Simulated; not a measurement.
# Geometry relaxation of Ti

- system: Ti (Im-3m, 1 atom in the cell)
- method: DFT, LDA, plane waves, PAW, no spin polarisation

The structure was built on a prototype by a generator; it need not be a known phase. Figures and captions count atoms from 1; the log counts them from 0 in places.

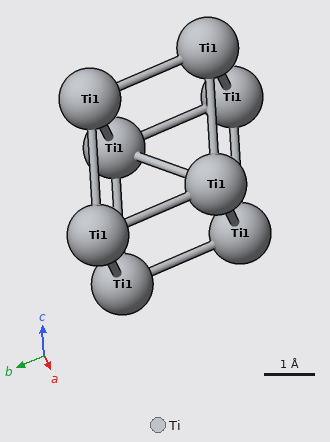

*The structure as given in the input (ball-and-stick view of the cell of the calculation, seen at an oblique angle; atoms are numbered from 1 in the order of the input). An atom can appear more than once, as a periodic image.*

Near neighbours in the periodic cell (some may lie outside the picture): Ti has 8 Ti at 2.76 Å.

The input
```yaml
crystal:
  lattice:
    - [-1.5911292954, 1.5911292954, 1.5911292954]
    - [1.5911292954, -1.5911292954, 1.5911292954]
    - [1.5911292954, 1.5911292954, -1.5911292954]
  atoms:
    - { symbol: Ti, position: [0.0, 0.0, 0.0] }
kpoints:
  mp_grid: { grid: [19, 19, 19] }
scf:
  occupations: { method: fermi_dirac, width: 0.001 }
  n_extra_bands: 2
hamiltonian:
  xc: lda
  pseudopotentials: { kind: paw }
output:
  forces: true
  stress: true
relax:
  f_tol: 0.005
  max_steps: 40
  cell: {}
```

Run as:
```bash
dft run input.yaml --threads 1 --pin off --max-ram 2048MiB --backend cpu --events-out ev --progress --plain --runs-dir out
```

Log
```
scf.n_extra_bands = 2 over 6 filled bands (N_el = 12.0): the run solves 8 bands
Engine: dft, aarch64-unknown-linux-gnu
Pseudopotentials: kind: paw
Pseudopotential: Ti, paw, valence charge 12, recommended cutoff 420 eV (normal), Ti.paw
Functional definition: SPW92
  exchange = slater_x
  correlation = pw_c
Crystal: 1 atoms, lattice volume = 16.113 Å³
Basis set: ecut = 420 eV, 321 PW (Γ)
Bands: 8, of which v1, the nominal top of the filled ones, is band 6 counted from 1 (5 counted from 0)
Symmetry: 48 space group operations
Space group: Im-3m (ITA 229), of the structure as read, at distance tolerance 2.5e-5 Å
k-points: 220 of 6859
Non-local potential: Ti, projectors of the file, l = 0: 3, l = 1: 2, l = 2: 3, l = 3: 1
PAW form: soft (Blöchl's): semilocal exchange-correlation on the pseudo side does not see the compensation charge
PAW frozen core: Ti, regenerated for the run's functional, and the local potential with it (the file was generated under x = pbe(κ = 0.804, μ = 0.2195149727645171), c = pbe(β = 0.06672455060314922))
PAW one-centre angular grid: Ti, 590 points (default); XC on 64 Gauss nodes
Initial density: superposition of atomic densities (neutral atoms: chi_scale 0, normalization atom), corrected by the library's trained network
Initial wavefunctions: pseudopotential atomic-orbital guess
Functional: x = slater, c = lda
SCF iter   1: F=—  HF=-2450.211961 eV  |F-HF|=—  |Δ(HF+E_count)|=         —  Δρ=5.78e-3  dr2=2.71e-3  ethr=1.77e-3  ⟨swp⟩=4.1  Hψ=10121  notcnv=0
preconditioner: auto → none  [insulator: Δε(μ)=0.004 eV  Ē_g=3.067 eV  σ=0.001 eV  W_gap=0.76  n_scr=0 (ndim 8)  ℏωp=18.5 eV  f_vac=0.000  D(μ)=3.95/eV (n_scr^D=78)  ε∞_Penn≈37.4]
SCF iter   2: F=—  HF=-2450.211521 eV  |F-HF|=—  |Δ(HF+E_count)|=   4.40e-4  Δρ=2.73e-3  dr2=5.38e-4  ethr=2.26e-5  ⟨swp⟩=2.0  Hψ=3949  notcnv=0
SCF iter   3: F=—  HF=-2450.211520 eV  |F-HF|=—  |Δ(HF+E_count)|=   6.39e-7  Δρ=6.34e-4  dr2=6.52e-5  ethr=4.48e-6  ⟨swp⟩=3.0  Hψ=3474  notcnv=0
SCF iter   4: F=—  HF=-2450.211503 eV  |F-HF|=—  |Δ(HF+E_count)|=   1.76e-5  Δρ=1.53e-4  dr2=2.28e-6  ethr=5.44e-7  ⟨swp⟩=2.9  Hψ=3383  notcnv=0
iter 5 did not close the SCF: its close was put off for the readings that it lacked (scf_convergence_deferred on its scf_iter line)
SCF iter   5: F=-2450.211502 eV  HF=-2450.211502 eV  |F-HF|=2.19e-9  |Δ(HF+E_count)|=   4.27e-7  Δρ=1.07e-5  dr2=5.07e-9  ethr=1.90e-8  ⟨swp⟩=1.9  Hψ=2225  notcnv=0
SCF iter   6: F=-2450.211502 eV  HF=-2450.211502 eV  |F-HF|=3.18e-12  |Δ(HF+E_count)|=   2.18e-9  Δρ=1.05e-6  dr2=6.13e-11  ethr=4.22e-11  ⟨swp⟩=2.0  Hψ=5508  notcnv=0
SCF 1 converged in 6 iterations: F = -2450.211502 eV  dr2 = 6.13e-11
  greatest PAW one-centre occupation: 0.999 electrons in one spin orbital (limit 2), on the Ti atom at site 0 (counted from 0), in its partial waves of l = 0
relax step   1: F+E_penalty+E_count = -2450.21150219 eV  Δ(F+E_penalty+E_count) = +0.000e0 eV  max|allowed force component| = 0.000e0 eV/Å  Δτ_max = 0.0000 Å  P = -2.032 GPa  Ω = 16.113 Å³  (6 SCF iters, dr2 threshold 1.00e-7 eV, accepted)
Crystal: 1 atoms, lattice volume = 15.703 Å³
Initial density: handed on by an earlier stage of this run
Initial wavefunctions: those handed on with the density
iter 1 solved again at ethr=3.99e-7 eV; its pass at ethr=3.10e-3 eV (dr2=4.79e-5 eV) is discarded
SCF iter   1: F=—  HF=-2450.213018 eV  |F-HF|=—  |Δ(HF+E_count)|=         —  Δρ=6.07e-4  dr2=5.01e-5  ethr=3.99e-7  ⟨swp⟩=2.0  Hψ=16047  notcnv=0
preconditioner: auto → none  [insulator: Δε(μ)=0.006 eV  Ē_g=3.145 eV  σ=0.001 eV  W_gap=0.76  n_scr=0 (ndim 8)  ℏωp=18.7 eV  f_vac=0.000  D(μ)=2.54/eV (n_scr^D=42)  ε∞_Penn≈36.5]
SCF iter   2: F=—  HF=-2450.213035 eV  |F-HF|=—  |Δ(HF+E_count)|=   1.75e-5  Δρ=3.41e-4  dr2=7.50e-6  ethr=3.99e-7  ⟨swp⟩=2.2  Hψ=3290  notcnv=0
SCF iter   3: F=—  HF=-2450.213045 eV  |F-HF|=—  |Δ(HF+E_count)|=   9.82e-6  Δρ=9.37e-5  dr2=3.80e-7  ethr=6.25e-8  ⟨swp⟩=2.0  Hψ=3260  notcnv=0
SCF iter   4: F=-2450.213049 eV  HF=-2450.213049 eV  |F-HF|=1.60e-8  |Δ(HF+E_count)|=   3.68e-6  Δρ=1.26e-5  dr2=2.30e-8  ethr=8.33e-10  ⟨swp⟩=3.9  Hψ=6250  notcnv=0
SCF 2 converged in 4 iterations: F = -2450.213049 eV  dr2 = 2.30e-8
relax step   2: F+E_penalty+E_count = -2450.21304880 eV  Δ(F+E_penalty+E_count) = -1.547e-3 eV  max|allowed force component| = 0.000e0 eV/Å  Δτ_max = 0.0000 Å  P = +1.074 GPa  Ω = 15.703 Å³  energy of the carried Pulay correction = +9.663e-5 eV  (4 SCF iters, dr2 threshold 1.00e-7 eV, accepted)
Crystal: 1 atoms, lattice volume = 15.842 Å³
iter 1 solved again at ethr=1.04e-7 eV; its pass at ethr=3.10e-3 eV (dr2=1.24e-5 eV) is discarded
SCF iter   1: F=—  HF=-2450.213450 eV  |F-HF|=—  |Δ(HF+E_count)|=         —  Δρ=3.12e-4  dr2=1.65e-5  ethr=1.04e-7  ⟨swp⟩=2.0  Hψ=15121  notcnv=0
preconditioner: auto → none  [insulator: Δε(μ)=0.010 eV  Ē_g=3.116 eV  σ=0.001 eV  W_gap=0.77  n_scr=0 (ndim 8)  ℏωp=18.7 eV  f_vac=0.000  D(μ)=2.47/eV (n_scr^D=42)  ε∞_Penn≈36.9]
SCF iter   2: F=—  HF=-2450.213448 eV  |F-HF|=—  |Δ(HF+E_count)|=   2.04e-6  Δρ=1.53e-4  dr2=1.55e-6  ethr=1.04e-7  ⟨swp⟩=2.0  Hψ=3280  notcnv=0
SCF iter   3: F=—  HF=-2450.213449 eV  |F-HF|=—  |Δ(HF+E_count)|=   6.18e-7  Δρ=5.14e-5  dr2=1.40e-7  ethr=1.29e-8  ⟨swp⟩=2.1  Hψ=3230  notcnv=0
SCF iter   4: F=-2450.213449 eV  HF=-2450.213449 eV  |F-HF|=2.68e-9  |Δ(HF+E_count)|=   5.60e-7  Δρ=6.14e-6  dr2=4.85e-9  ethr=8.33e-10  ⟨swp⟩=3.2  Hψ=5328  notcnv=0
SCF 3 converged in 4 iterations: F = -2450.213449 eV  dr2 = 4.85e-9
relax step   3: F+E_penalty+E_count = -2450.21344945 eV  Δ(F+E_penalty+E_count) = -4.006e-4 eV  max|allowed force component| = 0.000e0 eV/Å  Δτ_max = 0.0000 Å  P = -0.072 GPa  Ω = 15.842 Å³  energy of the carried Pulay correction = +6.350e-5 eV  (4 SCF iters, dr2 threshold 1.00e-7 eV, accepted)
Crystal: 1 atoms, lattice volume = 15.833 Å³
iter 1 solved again at ethr=6.61e-10 eV; its pass at ethr=3.10e-3 eV (dr2=7.93e-8 eV) is discarded
SCF iter   1: F=—  HF=-2450.213454 eV  |F-HF|=—  |Δ(HF+E_count)|=         —  Δρ=2.41e-5  dr2=1.01e-7  ethr=6.61e-10  ⟨swp⟩=2.0  Hψ=14895  notcnv=0
preconditioner: auto → none  [insulator: Δε(μ)=0.010 eV  Ē_g=3.119 eV  σ=0.001 eV  W_gap=0.77  n_scr=0 (ndim 8)  ℏωp=18.7 eV  f_vac=0.000  D(μ)=2.47/eV (n_scr^D=42)  ε∞_Penn≈36.8]
SCF iter   2: F=-2450.213454 eV  HF=-2450.213454 eV  |F-HF|=4.01e-9  |Δ(HF+E_count)|=   3.06e-8  Δρ=9.36e-6  dr2=5.86e-9  ethr=1.09e-10  ⟨swp⟩=3.0  Hψ=7000  notcnv=0
SCF 4 converged in 2 iterations: F = -2450.213454 eV  dr2 = 5.86e-9
relax step   4: F+E_penalty+E_count = -2450.21345354 eV  Δ(F+E_penalty+E_count) = -4.099e-6 eV  max|allowed force component| = 0.000e0 eV/Å  Δτ_max = 0.0000 Å  P = -0.000 GPa  Ω = 15.833 Å³  energy of the carried Pulay correction = +6.559e-5 eV  (2 SCF iters, dr2 threshold 1.30e-8 eV, accepted)
Initial wavefunctions: pseudopotential atomic-orbital guess (no wavefunctions were taken with the density)
iter 1 solved again at ethr=2.37e-10 eV; its pass at ethr=3.10e-3 eV (dr2=2.85e-8 eV) is discarded
SCF iter   1: F=—  HF=-2450.213396 eV  |F-HF|=—  |Δ(HF+E_count)|=         —  Δρ=1.72e-5  dr2=1.20e-8  ethr=2.37e-10  ⟨swp⟩=3.0  Hψ=16534  notcnv=0
SCF iter   2: F=—  HF=-2450.213396 eV  |F-HF|=—  |Δ(HF+E_count)|=   2.29e-8  Δρ=8.49e-6  dr2=2.65e-9  ethr=9.99e-11  ⟨swp⟩=1.0  Hψ=1760  notcnv=0
SCF iter   3: F=—  HF=-2450.213396 eV  |F-HF|=—  |Δ(HF+E_count)|=   7.95e-9  Δρ=8.68e-7  dr2=9.87e-11  ethr=2.21e-11  ⟨swp⟩=2.8  Hψ=2366  notcnv=0
SCF iter   4: F=-2450.213396 eV  HF=-2450.213396 eV  |F-HF|=0.00e0  |Δ(HF+E_count)|=  3.50e-11  Δρ=6.27e-8  dr2=1.62e-13  ethr=1.00e-12  ⟨swp⟩=4.2  Hψ=6637  notcnv=0
SCF 5 converged in 4 iterations: F = -2450.213396 eV  dr2 = 1.62e-13
relax step   5: F+E_penalty+E_count = -2450.21339611 eV  Δ(F+E_penalty+E_count) = +5.744e-5 eV  max|allowed force component| = 0.000e0 eV/Å  Δτ_max = 0.0000 Å  P = -0.010 GPa  Ω = 15.833 Å³  stress off target by 9.87e-3 GPa  SCF on the basis re-selected at this cell (its energy is not comparable with the rows above)  (4 SCF iters)
```

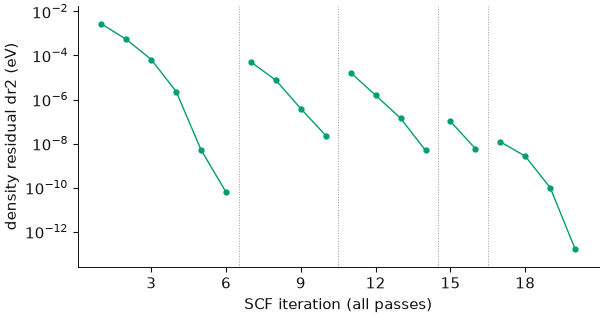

*Convergence of the self-consistent field: density residual dr2 against the SCF iteration. The dotted lines part the SCF passes of the relaxation: geometry steps, rejected trials and re-solves on a re-selected basis.*

The 5 passes take 2 to 6 iterations each, 20 in all.

```
basis re-selected at this cell: Δ(F+E_penalty+E_count) = +5.744e-5 eV, ΔP = -0.010 GPa vs the last step (what re-selecting the basis moved, of the pressure what is left beyond the Pulay correction that the steps carried, after the strain that the cell walked since its last selection, with what the two solves' SCF thresholds leave and, on support functions, any second-order correction that the steps lacked; it is no measure of the basis error at this ecutwfc). This SCF's stress stands 9.87e-3 GPa from its target on what of the cell is left free (relax.cell.stress_tol is 5.00e-2 GPa) and its largest allowed force component is 0.00e0 eV/Å (relax.f_tol is 5.00e-3 eV/Å): within both
SCF converged after 4 iterations
Free energy (F): -2450.213396 eV
Harris-Foulkes:  -2450.213396 eV  (|F-HF|=0.00e0)
Internal energy: -2450.213389 eV  (E = F + TS)
E sigma→0 (E₀):  -2450.213392 eV
Entropy (-TS):   -0.000008 eV (-0.008 meV/atom)
Fermi energy:    14.313776 eV
--- Per-component energies (eV) ---
  E_band       = -138.393108
  E_kinetic    = 274.958302
  E_local      = -766.530423  (includes V_loc(G=0)·N_el)
  E_nonlocal   = 12.721286
  E_hartree    = 317.797657
  E_xc         = -97.275608
  E_vxc        = -122.449137  (∫ρ·V_xc dr)
  E_paw        = -999.612925  (= ΣΔE_a)
  E_vpaw       = -172.688553  (= ΣTr[D̂ρ^β])
  E_aug_tail   = 0.000099  (compensation charges beyond the density's cutoff)
  E_ewald      = -1192.597726
  E_core_change = 0.325950  (= ΣΔE_core)
  E_smearing   = -0.000008  (= −TS)
  E_closure    = -0.000000  (closes the sum)
  Σ components = -2450.213396   (vs F -2450.213396, Δ=0.00e0)
--- Forces (eV/Å), atoms counted from 1 ---
  atom   1  Ti    -0.00000000    -0.00000000    -0.00000000
  max |Σ_I F_I| component: 1.46e-31 eV/Å
--- Stress (GPa, compression-positive) ---
       -0.009866      -0.000000       0.000000
        0.000000      -0.009866       0.000000
        0.000000      -0.000000      -0.009866
  P = ⅓ Tr σ = -0.0099 GPa (-0.099 kbar)
--- Relaxed structure (4 steps of the walk, 4 accepted, 1 SCFs on fresh bases) ---
  F+E_penalty+E_count = -2450.21339611 eV   max|allowed force component| = 0.000e0 eV/Å   (the final SCF, on the basis selected at the relaxed cell)
  cell:  # Å, volume = 15.8333 Å³
    - [-1.5818679949073478, 1.5818679949073478, 1.5818679949073478]
    - [1.5818679949073478, -1.5818679949073478, 1.5818679949073478]
    - [1.5818679949073478, 1.5818679949073478, -1.5818679949073478]
  atoms:
    - { symbol: Ti, position: [0.0, 0.0, 0.0] }
```

Trajectory as extended XYZ (Å, eV, eV/Å), 5 frames, from step=1 to step=5
```
1
Lattice="-1.5911 1.5911 1.5911 1.5911 -1.5911 1.5911 1.5911 1.5911 -1.5911" Properties=species:S:1:pos:R:3:forces:R:3 step=1 energy=-2450.21150 pressure_GPa=-2.03
Ti    0.0000    0.0000    0.0000    0.0000   0.0000   0.0000
1
Lattice="-1.5775 1.5775 1.5775 1.5775 -1.5775 1.5775 1.5775 1.5775 -1.5775" Properties=species:S:1:pos:R:3:forces:R:3 step=2 energy=-2450.21305 pressure_GPa=1.07
Ti    0.0000    0.0000    0.0000    0.0000   0.0000   0.0000
1
Lattice="-1.5822 1.5822 1.5822 1.5822 -1.5822 1.5822 1.5822 1.5822 -1.5822" Properties=species:S:1:pos:R:3:forces:R:3 step=3 energy=-2450.21345 pressure_GPa=-0.07
Ti    0.0000    0.0000    0.0000    0.0000   0.0000   0.0000
1
Lattice="-1.5819 1.5819 1.5819 1.5819 -1.5819 1.5819 1.5819 1.5819 -1.5819" Properties=species:S:1:pos:R:3:forces:R:3 step=4 energy=-2450.21345 pressure_GPa=-0.00
Ti    0.0000    0.0000    0.0000    0.0000   0.0000   0.0000
1
Lattice="-1.5819 1.5819 1.5819 1.5819 -1.5819 1.5819 1.5819 1.5819 -1.5819" Properties=species:S:1:pos:R:3:forces:R:3 step=5 energy=-2450.21340 pressure_GPa=-0.01
Ti    0.0000    0.0000    0.0000    0.0000   0.0000   0.0000
```

Results in brief

- outcome: converged
- space group (tolerance 0.01 Å): Im-3m (229)
- electrons treated: 12
- free energy: −2450.2134 eV
- Fermi energy: 14.314 eV
- pressure: −0.01 GPa
- final volume: 15.83 Å³
- largest force (length of the vector) at the end: under 0.001 eV/Å
- final cell: a = 2.740 Å, b = 2.740 Å, c = 2.740 Å, α = 109.47°, β = 109.47°, γ = 109.47°
- hardware: 1 thread of Arm Neoverse V1, 24 GiB of memory available, shared host
- wall time: 9 s
- peak memory: 0.31 GiB

Settings chosen away from the usual ones: scf.occupations.method = "fermi_dirac", scf.occupations.width = 0.001, scf.n_extra_bands = 2.
